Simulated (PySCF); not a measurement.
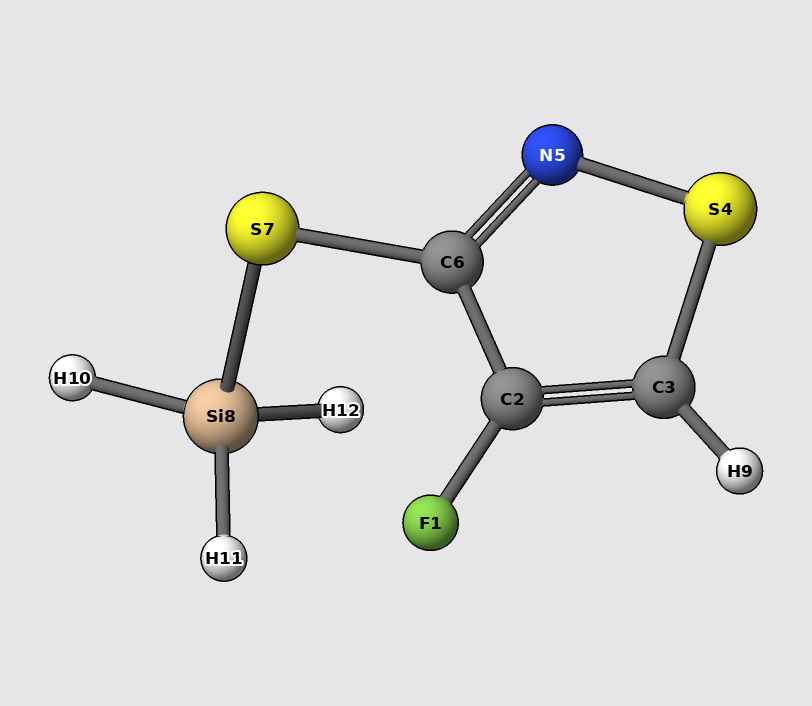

The questions are on isotropic NMR shieldings of the S atoms. Geometry: an image of a reaction path computed with GFN2-xTB, not a minimum. Level of theory: GIAO PBE0/pcSseg-1 NMR shielding, non-relativistic, gas phase (PySCF 2.14.0).

Give the isotropic NMR shieldings of the S atoms atom by atom.

| atom | σ (ppm) |
| --- | --- |
| S4 | 164.3 |
| S7 | 622.5 |

Time and hardware: the PBE0/pcSseg-1 NMR shielding run behind this (12 atoms in its input) took 20 s (wall time) on one thread of Arm Neoverse V2, with a peak memory of 0.84 GiB. The host was shared with other jobs, which can slow a run.
